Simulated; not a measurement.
Cu: geometry relaxation (part 1 of 2)

- system: Cu (2 atoms in the cell)
- method: DFT, PBE, PAW with the program's default frozen-core files, scalar-relativistic, no spin polarisation

The structure was built on a prototype by a generator; it need not be a known phase. It belongs to a series of runs on one base structure; here: bulk cell relaxed. Figures and captions count atoms from 1; the log counts them from 0 in places.

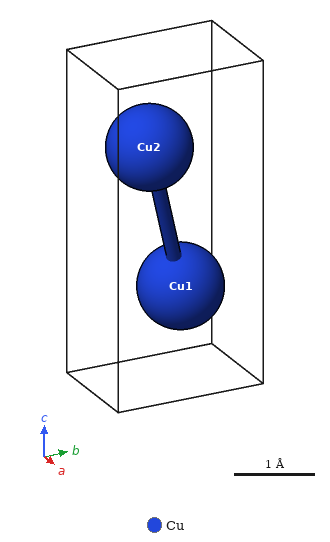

Figure 1. The starting structure (ball-and-stick view of the cell of the calculation, seen slightly off an axis; atoms are numbered from 1 in the order of the input). An atom can appear more than once, as a periodic image. Near neighbours in the periodic cell (some may lie outside the picture): Cu has 12 Cu at 2.56 to 2.57 Å.

### Input file
```yaml
crystal:
  lattice:
    - [2.5730649657, 0.0, 0.0]
    - [-1.2865324828, 2.2283396258, 0.0]
    - [0.0, 0.0, 4.1683652444]
  atoms:
    - { symbol: Cu, position: [0.3333333333, 0.6666666667, 0.25] }
    - { symbol: Cu, position: [0.6666666667, 0.3333333333, 0.75] }
kpoints:
  mp_grid: { grid: [19, 19, 11] }
scf:
  occupations: { method: fermi_dirac, width: 0.08 }
hamiltonian:
  xc: pbe
  pseudopotentials: { kind: paw }
output:
  forces: true
  stress: true
  write_density: true
  write_potential: true
  elf: true
  volumetric_format: npy
relax:
  f_tol: 0.005
  max_steps: 40
  cell: {}
```

Hardware: 2 threads of AMD EPYC (Zen 3), 32 GiB of memory available, shared host.

Command:
```bash
dft run input.yaml --threads 2 --pin off --max-ram 4096MiB --backend cpu --events-out ev --progress --plain --runs-dir out
```

### The program's output
```
Engine: dft, x86_64-unknown-linux-gnu
Pseudopotentials: kind: paw
Pseudopotential: Cu, paw, valence charge 19, recommended cutoff 420 eV (normal), Cu.paw
Functional definition: PBE
  parameter kappa = 0.804
  parameter beta = 0.06672455060314922
  exchange = pbe_x(kappa = kappa, mu = beta*pi^2/3)
  correlation = pbe_c(beta = beta)
Crystal: 2 atoms, lattice volume = 23.900 Å³
Basis set: ecut = 420 eV, 463 PW (Γ), exchange–correlation on 36×36×60 points (8 copies of the dense FFT grid, shifted against one another)
Bands: 23, of which v1, the nominal top of the filled ones, is band 19 counted from 1 (18 counted from 0)
Symmetry: 24 space group operations
Space group: P63/mmc (ITA 194), of the structure as read, at distance tolerance 2.9e-5 Å
k-points: 240 of 3971
Non-local potential: Cu, projectors of the file, l = 0: 3, l = 1: 2, l = 2: 3, l = 3: 1
PAW form: soft (Blöchl's): semilocal exchange-correlation on the pseudo side does not see the compensation charge
PAW one-centre angular grid: Cu, 590 points (default); XC on 64 Gauss nodes
Initial density: superposition of atomic densities (neutral atoms: chi_scale 0, normalization atom), corrected by the library's trained network
Initial wavefunctions: pseudopotential atomic-orbital guess
Functional: x = pbe(κ = 0.804, μ = 0.2195149727645171), c = pbe(β = 0.06672455060314922)
SCF iter   1: F=—  HF=-13250.335676 eV  |F-HF|=—  |Δ(HF+E_count)|=         —  Δρ=1.44e-3  dr2=1.49e-4  ethr=1.77e-3  ⟨swp⟩=5.0  Hψ=20281  notcnv=0
preconditioner: auto → none  [metal: Δε(μ)=0.003 eV  Ē_g=10.706 eV  σ=0.080 eV  W_gap=0.01  n_scr=8 (ndim 8)  ℏωp=35.6 eV  f_vac=0.000  D(μ)=0.77/eV (n_scr^D=2)  sad-step TF]
SCF iter   2: F=—  HF=-13250.336014 eV  |F-HF|=—  |Δ(HF+E_count)|=   3.38e-4  Δρ=8.11e-4  dr2=5.35e-5  ethr=3.93e-7  ⟨swp⟩=3.2  Hψ=13518  notcnv=0
SCF iter   3: F=—  HF=-13250.336064 eV  |F-HF|=—  |Δ(HF+E_count)|=   4.97e-5  Δρ=2.95e-4  dr2=6.94e-6  ethr=1.41e-7  ⟨swp⟩=2.1  Hψ=7686  notcnv=0
SCF iter   4: F=—  HF=-13250.336071 eV  |F-HF|=—  |Δ(HF+E_count)|=   6.79e-6  Δρ=2.07e-5  dr2=3.78e-8  ethr=1.83e-8  ⟨swp⟩=2.0  Hψ=8005  notcnv=0
iter 5 did not close the SCF: its close was put off for the readings that it lacked (scf_convergence_deferred on its scf_iter line)
SCF iter   5: F=-13250.336071 eV  HF=-13250.336071 eV  |F-HF|=2.89e-9  |Δ(HF+E_count)|=   2.19e-8  Δρ=6.29e-6  dr2=2.45e-9  ethr=9.95e-11  ⟨swp⟩=1.3  Hψ=5972  notcnv=0
SCF iter   6: F=-13250.336071 eV  HF=-13250.336071 eV  |F-HF|=1.27e-11  |Δ(HF+E_count)|=   5.55e-9  Δρ=2.06e-7  dr2=2.71e-12  ethr=6.45e-12  ⟨swp⟩=4.9  Hψ=30728  notcnv=0
SCF 1 converged in 6 iterations: F = -13250.336071 eV  dr2 = 2.71e-12
  greatest PAW one-centre occupation: 1.000 electrons in one spin orbital (limit 2), on the Cu atom at site 1 (counted from 0), in its partial waves of l = 0
relax step   1: F+E_penalty+E_count = -13250.33607053 eV  Δ(F+E_penalty+E_count) = +0.000e0 eV  max|allowed force component| = 6.939e-18 eV/Å  Δτ_max = 0.0000 Å  P = +0.251 GPa  Ω = 23.900 Å³  (6 SCF iters, accepted)
Crystal: 2 atoms, lattice volume = 23.919 Å³
Initial density: handed on by an earlier stage of this run
Initial wavefunctions: those handed on with the density
iter 1 solved again at ethr=9.21e-8 eV; its pass at ethr=3.10e-3 eV (dr2=3.50e-5 eV) is discarded
SCF iter   1: F=—  HF=-13250.337500 eV  |F-HF|=—  |Δ(HF+E_count)|=         —  Δρ=4.47e-4  dr2=1.93e-5  ethr=9.21e-8  ⟨swp⟩=3.2  Hψ=28918  notcnv=0
preconditioner: auto → none  [metal: Δε(μ)=0.003 eV  Ē_g=10.710 eV  σ=0.080 eV  W_gap=0.01  n_scr=8 (ndim 8)  ℏωp=35.6 eV  f_vac=0.000  D(μ)=0.75/eV (n_scr^D=2)]
SCF iter   2: F=—  HF=-13250.337490 eV  |F-HF|=—  |Δ(HF+E_count)|=   1.04e-5  Δρ=1.63e-4  dr2=1.78e-6  ethr=5.08e-8  ⟨swp⟩=2.6  Hψ=7766  notcnv=0
SCF iter   3: F=—  HF=-13250.337489 eV  |F-HF|=—  |Δ(HF+E_count)|=   3.57e-7  Δρ=5.30e-5  dr2=3.28e-7  ethr=4.69e-9  ⟨swp⟩=2.1  Hψ=8061  notcnv=0
iter 4 did not close the SCF: its close was put off for the readings that it lacked (scf_convergence_deferred on its scf_iter line)
SCF iter   4: F=-13250.337489 eV  HF=-13250.337489 eV  |F-HF|=1.45e-9  |Δ(HF+E_count)|=   4.42e-8  Δρ=5.98e-6  dr2=3.57e-9  ethr=8.63e-10  ⟨swp⟩=2.0  Hψ=7815  notcnv=0
iter 5 did not close the SCF: its close was put off for the readings that it lacked (scf_convergence_deferred on its scf_iter line)
SCF iter   5: F=-13250.337489 eV  HF=-13250.337489 eV  |F-HF|=1.27e-11  |Δ(HF+E_count)|=   2.13e-9  Δρ=3.36e-7  dr2=6.63e-12  ethr=9.40e-12  ⟨swp⟩=2.1  Hψ=8283  notcnv=0
SCF iter   6: F=-13250.337489 eV  HF=-13250.337489 eV  |F-HF|=0.00e0  |Δ(HF+E_count)|=  9.09e-12  Δρ=4.10e-8  dr2=1.08e-13  ethr=1.00e-12  ⟨swp⟩=4.2  Hψ=25260  notcnv=0
SCF 2 converged in 6 iterations: F = -13250.337489 eV  dr2 = 1.08e-13
relax step   2: F+E_penalty+E_count = -13250.33748916 eV  Δ(F+E_penalty+E_count) = -1.419e-3 eV  max|allowed force component| = 1.850e-17 eV/Å  Δτ_max = 0.0000 Å  P = +0.120 GPa  Ω = 23.919 Å³  energy of the carried Pulay correction = -1.654e-5 eV  (6 SCF iters, dr2 threshold 2.00e-7 eV, accepted)
Crystal: 2 atoms, lattice volume = 23.904 Å³
Basis set: ecut = 420 eV, 465 PW (Γ), exchange–correlation on 36×36×60 points (8 copies of the dense FFT grid, shifted against one another)
iter 1 solved again at ethr=1.35e-7 eV; its pass at ethr=3.10e-3 eV (dr2=5.12e-5 eV) is discarded
SCF iter   1: F=—  HF=-13250.338652 eV  |F-HF|=—  |Δ(HF+E_count)|=         —  Δρ=7.93e-4  dr2=4.58e-5  ethr=1.35e-7  ⟨swp⟩=2.2  Hψ=31279  notcnv=0
preconditioner: auto → none  [metal: Δε(μ)=0.027 eV  Ē_g=10.725 eV  σ=0.080 eV  W_gap=0.08  n_scr=8 (ndim 8)  ℏωp=35.6 eV  f_vac=0.000  D(μ)=0.69/eV (n_scr^D=2)]
SCF iter   2: F=—  HF=-13250.338636 eV  |F-HF|=—  |Δ(HF+E_count)|=   1.60e-5  Δρ=3.39e-4  dr2=7.76e-6  ethr=1.21e-7  ⟨swp⟩=1.0  Hψ=5524  notcnv=0
SCF iter   3: F=—  HF=-13250.338635 eV  |F-HF|=—  |Δ(HF+E_count)|=   1.14e-6  Δρ=7.38e-5  dr2=6.68e-7  ethr=2.04e-8  ⟨swp⟩=2.5  Hψ=9381  notcnv=0
iter 4 did not close the SCF: its close was put off for the readings that it lacked (scf_convergence_deferred on its scf_iter line)
SCF iter   4: F=-13250.338635 eV  HF=-13250.338635 eV  |F-HF|=2.60e-9  |Δ(HF+E_count)|=   1.24e-7  Δρ=1.13e-5  dr2=1.19e-8  ethr=1.76e-9  ⟨swp⟩=2.0  Hψ=7987  notcnv=0
iter 5 did not close the SCF: its close was put off for the readings that it lacked (scf_convergence_deferred on its scf_iter line)
SCF iter   5: F=-13250.338635 eV  HF=-13250.338635 eV  |F-HF|=3.91e-10  |Δ(HF+E_count)|=   4.06e-9  Δρ=1.63e-6  dr2=3.08e-10  ethr=3.14e-11  ⟨swp⟩=2.0  Hψ=8143  notcnv=0
SCF iter   6: F=-13250.338635 eV  HF=-13250.338635 eV  |F-HF|=1.82e-12  |Δ(HF+E_count)|=  2.00e-11  Δρ=1.41e-7  dr2=1.14e-12  ethr=1.00e-12  ⟨swp⟩=4.7  Hψ=28175  notcnv=0
SCF 3 converged in 6 iterations: F = -13250.338635 eV  dr2 = 1.14e-12
relax step   3: F+E_penalty+E_count = -13250.33863474 eV  Δ(F+E_penalty+E_count) = -1.146e-3 eV  max|allowed force component| = 4.684e-17 eV/Å  Δτ_max = 0.0000 Å  P = +0.201 GPa  Ω = 23.904 Å³  energy of the carried Pulay correction = -9.894e-6 eV  (6 SCF iters, dr2 threshold 2.00e-7 eV, accepted)
Crystal: 2 atoms, lattice volume = 23.954 Å³
iter 1 solved again at ethr=2.49e-7 eV; its pass at ethr=3.10e-3 eV (dr2=9.47e-5 eV) is discarded
SCF iter   1: F=—  HF=-13250.338640 eV  |F-HF|=—  |Δ(HF+E_count)|=         —  Δρ=8.06e-4  dr2=9.94e-5  ethr=2.49e-7  ⟨swp⟩=2.5  Hψ=25627  notcnv=0
preconditioner: auto → none  [metal: Δε(μ)=0.026 eV  Ē_g=10.713 eV  σ=0.080 eV  W_gap=0.08  n_scr=8 (ndim 8)  ℏωp=35.6 eV  f_vac=0.000  D(μ)=0.70/eV (n_scr^D=2)]
SCF iter   2: F=—  HF=-13250.338616 eV  |F-HF|=—  |Δ(HF+E_count)|=   2.41e-5  Δρ=6.29e-5  dr2=4.12e-7  ethr=2.49e-7  ⟨swp⟩=2.1  Hψ=7429  notcnv=0
SCF iter   3: F=—  HF=-13250.338615 eV  |F-HF|=—  |Δ(HF+E_count)|=   7.72e-7  Δρ=4.39e-5  dr2=3.89e-7  ethr=1.08e-9  ⟨swp⟩=2.0  Hψ=10107  notcnv=0
iter 4 did not close the SCF: its close was put off for the readings that it lacked (scf_convergence_deferred on its scf_iter line)
SCF iter   4: F=-13250.338615 eV  HF=-13250.338615 eV  |F-HF|=2.98e-9  |Δ(HF+E_count)|=   1.04e-7  Δρ=4.90e-6  dr2=1.67e-9  ethr=1.02e-9  ⟨swp⟩=2.2  Hψ=7462  notcnv=0
iter 5 did not close the SCF: its close was put off for the readings that it lacked (scf_convergence_deferred on its scf_iter line)
SCF iter   5: F=-13250.338615 eV  HF=-13250.338615 eV  |F-HF|=8.37e-11  |Δ(HF+E_count)|=   4.85e-9  Δρ=9.16e-7  dr2=7.07e-11  ethr=4.39e-12  ⟨swp⟩=2.0  Hψ=10104  notcnv=0
SCF iter   6: F=-13250.338615 eV  HF=-13250.338615 eV  |F-HF|=0.00e0  |Δ(HF+E_count)|=  1.09e-11  Δρ=4.53e-8  dr2=2.40e-13  ethr=1.00e-12  ⟨swp⟩=4.0  Hψ=25653  notcnv=0
SCF 4 converged in 6 iterations: F = -13250.338615 eV  dr2 = 2.40e-13
relax step   4: F+E_penalty+E_count = -13250.33861515 eV  Δ(F+E_penalty+E_count) = +1.958e-5 eV  max|allowed force component| = 3.036e-17 eV/Å  Δτ_max = 0.0000 Å  P = -0.090 GPa  Ω = 23.954 Å³  energy of the carried Pulay correction = -4.818e-5 eV  (6 SCF iters, dr2 threshold 1.27e-7 eV, accepted)
Crystal: 2 atoms, lattice volume = 23.939 Å³
iter 1 solved again at ethr=2.41e-8 eV; its pass at ethr=3.10e-3 eV (dr2=9.16e-6 eV) is discarded
SCF iter   1: F=—  HF=-13250.338637 eV  |F-HF|=—  |Δ(HF+E_count)|=         —  Δρ=2.51e-4  dr2=9.63e-6  ethr=2.41e-8  ⟨swp⟩=2.5  Hψ=25433  notcnv=0
preconditioner: auto → none  [metal: Δε(μ)=0.024 eV  Ē_g=10.713 eV  σ=0.080 eV  W_gap=0.07  n_scr=8 (ndim 8)  ℏωp=35.6 eV  f_vac=0.000  D(μ)=0.70/eV (n_scr^D=2)]
SCF iter   2: F=—  HF=-13250.338632 eV  |F-HF|=—  |Δ(HF+E_count)|=   5.65e-6  Δρ=1.88e-5  dr2=4.09e-8  ethr=2.41e-8  ⟨swp⟩=2.1  Hψ=7415  notcnv=0
SCF iter   3: F=—  HF=-13250.338632 eV  |F-HF|=—  |Δ(HF+E_count)|=   6.79e-8  Δρ=1.28e-5  dr2=3.39e-8  ethr=1.08e-10  ⟨swp⟩=2.2  Hψ=9849  notcnv=0
iter 4 did not close the SCF: its close was put off for the readings that it lacked (scf_convergence_deferred on its scf_iter line)
SCF iter   4: F=-13250.338632 eV  HF=-13250.338632 eV  |F-HF|=1.66e-10  |Δ(HF+E_count)|=   9.69e-9  Δρ=1.39e-6  dr2=1.70e-10  ethr=8.92e-11  ⟨swp⟩=2.0  Hψ=7784  notcnv=0
iter 5 did not close the SCF: its close was put off for the readings that it lacked (scf_convergence_deferred on its scf_iter line)
SCF iter   5: F=-13250.338632 eV  HF=-13250.338632 eV  |F-HF|=2.91e-11  |Δ(HF+E_count)|=  4.47e-10  Δρ=5.29e-7  dr2=2.60e-11  ethr=1.00e-12  ⟨swp⟩=2.0  Hψ=8187  notcnv=0
SCF iter   6: F=-13250.338632 eV  HF=-13250.338632 eV  |F-HF|=0.00e0  |Δ(HF+E_count)|=  5.46e-12  Δρ=1.41e-8  dr2=1.49e-14  ethr=1.00e-12  ⟨swp⟩=4.0  Hψ=24776  notcnv=0
SCF 5 converged in 6 iterations: F = -13250.338632 eV  dr2 = 1.49e-14
relax step   5: F+E_penalty+E_count = -13250.33863155 eV  Δ(F+E_penalty+E_count) = -1.640e-5 eV  max|allowed force component| = 2.342e-17 eV/Å  Δτ_max = 0.0000 Å  P = -0.000 GPa  Ω = 23.939 Å³  energy of the carried Pulay correction = -3.620e-5 eV  (6 SCF iters, accepted)
Initial wavefunctions: pseudopotential atomic-orbital guess (no wavefunctions were taken with the density)
iter 1 solved again at ethr=2.32e-9 eV; its pass at ethr=3.10e-3 eV (dr2=8.80e-7 eV) is discarded
SCF iter   1: F=—  HF=-13250.338561 eV  |F-HF|=—  |Δ(HF+E_count)|=         —  Δρ=3.80e-4  dr2=7.41e-7  ethr=2.32e-9  ⟨swp⟩=3.3  Hψ=37471  notcnv=0
preconditioner: auto → none  [metal: Δε(μ)=0.024 eV  Ē_g=10.714 eV  σ=0.080 eV  W_gap=0.08  n_scr=8 (ndim 8)  ℏωp=35.6 eV  f_vac=0.000  D(μ)=0.70/eV (n_scr^D=2)]
SCF iter   2: F=—  HF=-13250.338626 eV  |F-HF|=—  |Δ(HF+E_count)|=   6.50e-5  Δρ=1.90e-4  dr2=1.85e-7  ethr=1.95e-9  ⟨swp⟩=1.0  Hψ=5520  notcnv=0
SCF iter   3: F=—  HF=-13250.338650 eV  |F-HF|=—  |Δ(HF+E_count)|=   2.43e-5  Δρ=3.89e-6  dr2=1.94e-9  ethr=4.87e-10  ⟨swp⟩=1.0  Hψ=5520  notcnv=0
SCF iter   4: F=—  HF=-13250.338650 eV  |F-HF|=—  |Δ(HF+E_count)|=  2.96e-10  Δρ=6.40e-7  dr2=4.34e-11  ethr=5.12e-12  ⟨swp⟩=2.0  Hψ=7931  notcnv=0
iter 5 did not close the SCF: its close was put off for the readings that it lacked (scf_convergence_deferred on its scf_iter line)
SCF iter   5: F=-13250.338650 eV  HF=-13250.338650 eV  |F-HF|=7.28e-12  |Δ(HF+E_count)|=  4.37e-11  Δρ=8.23e-8  dr2=4.85e-13  ethr=1.00e-12  ⟨swp⟩=1.0  Hψ=5520  notcnv=0
iter 6 did not close the SCF: its close was put off for the readings that it lacked (scf_convergence_deferred on its scf_iter line)
SCF iter   6: F=-13250.338650 eV  HF=-13250.338650 eV  |F-HF|=1.82e-12  |Δ(HF+E_count)|=    0.00e0  Δρ=9.46e-9  dr2=8.02e-15  ethr=1.00e-12  ⟨swp⟩=1.0  Hψ=5520  notcnv=0
iter 7 did not close the SCF: its close was put off for the readings that it lacked (scf_convergence_deferred on its scf_iter line)
SCF iter   7: F=-13250.338650 eV  HF=-13250.338650 eV  |F-HF|=1.82e-12  |Δ(HF+E_count)|=  3.64e-12  Δρ=2.38e-10  dr2=4.26e-18  ethr=1.00e-12  ⟨swp⟩=1.0  Hψ=5520  notcnv=0
iter 8 did not close the SCF: its close was put off for the readings that it lacked (scf_convergence_deferred on its scf_iter line)
SCF iter   8: F=-13250.338650 eV  HF=-13250.338650 eV  |F-HF|=3.64e-12  |Δ(HF+E_count)|=  1.82e-12  Δρ=8.83e-11  dr2=7.15e-19  ethr=1.00e-12  ⟨swp⟩=1.0  Hψ=5520  notcnv=0
SCF iter   9: F=-13250.338650 eV  HF=-13250.338650 eV  |F-HF|=0.00e0  |Δ(HF+E_count)|=    0.00e0  Δρ=8.52e-12  dr2=4.32e-21  ethr=1.00e-12  ⟨swp⟩=1.5  Hψ=12779  notcnv=0
SCF 6 converged in 9 iterations: F = -13250.338650 eV  dr2 = 4.32e-21
relax step   6: F+E_penalty+E_count = -13250.33865018 eV  Δ(F+E_penalty+E_count) = -1.863e-5 eV  max|allowed force component| = 2.284e-17 eV/Å  Δτ_max = 0.0000 Å  P = -0.002 GPa  Ω = 23.939 Å³  stress off target by 1.67e-2 GPa  SCF on the basis re-selected at this cell (its energy is not comparable with the rows above)  (9 SCF iters)
```

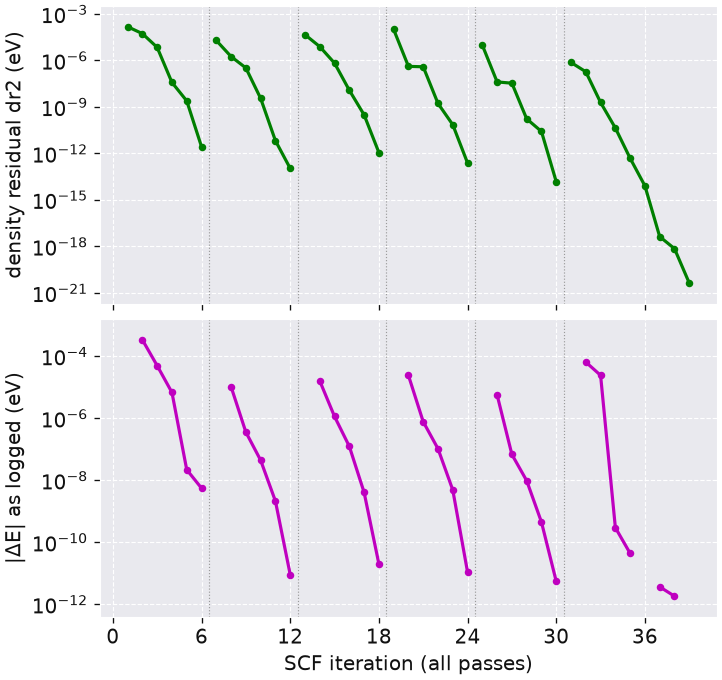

Figure 2. Convergence of the self-consistent field: density residual dr2 and size of the energy change against the SCF iteration. The dotted lines part the SCF passes of the relaxation: geometry steps, rejected trials and re-solves on a re-selected basis. The 6 passes take 6 to 9 iterations each, 39 in all.

Cost: the run behind this (2 atoms in its input) took 21 s on 2 threads of AMD EPYC 7R43 (Zen 3). The machine was shared, so the time is rough. The program was a development build.
